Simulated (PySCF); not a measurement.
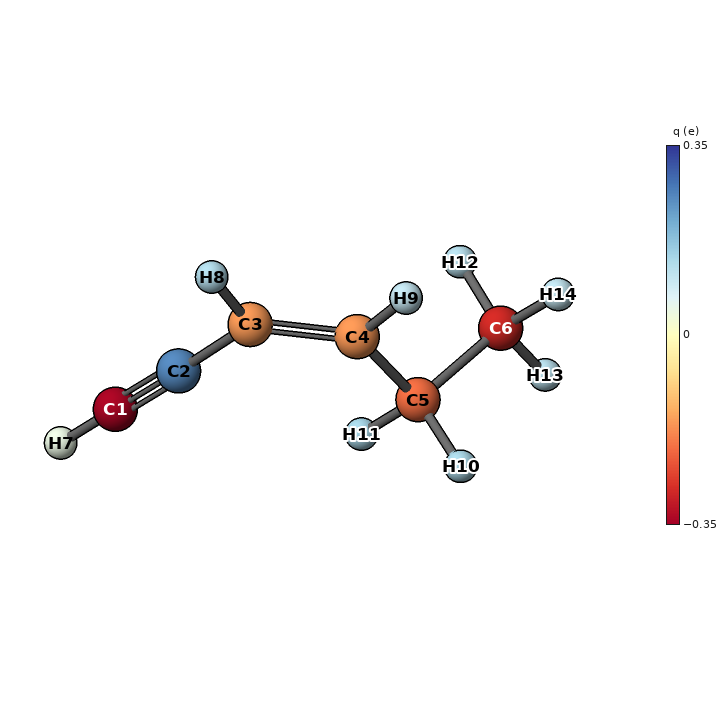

Atoms are coloured by their Mulliken charges. The computed structure is the end point of a GFN2-xTB optimisation. No frequency run is at hand to confirm it as a minimum. Method: PBE0/pcSseg-1, gas phase (PySCF 2.14.0).

Q: Which atom carries the highest charge (most positive or least negative)?

A: C2 (0.25 e).

Q: And the lowest?

A: C1 (−0.34 e).

Give the Mulliken charges atom by atom.

```
atom  value (e)
  C1      −0.34
  C2       0.25
  C3      −0.16
  C4      −0.16
  C5      −0.21
  C6      −0.29
  H7       0.05
  H8       0.13
  H9       0.10
 H10       0.14
 H11       0.14
 H12       0.12
 H13       0.12
 H14       0.11
```

Mulliken values depend strongly on the basis set and can even reverse the polarity of a bond.

Timing: a run of the PBE0/pcSseg-1 NMR shielding calculation behind this (14 atoms in its input) took 21 s on one thread of Intel Xeon at 2.6 GHz, with a peak memory of 0.69 GiB. The host was shared, so the time is rough.
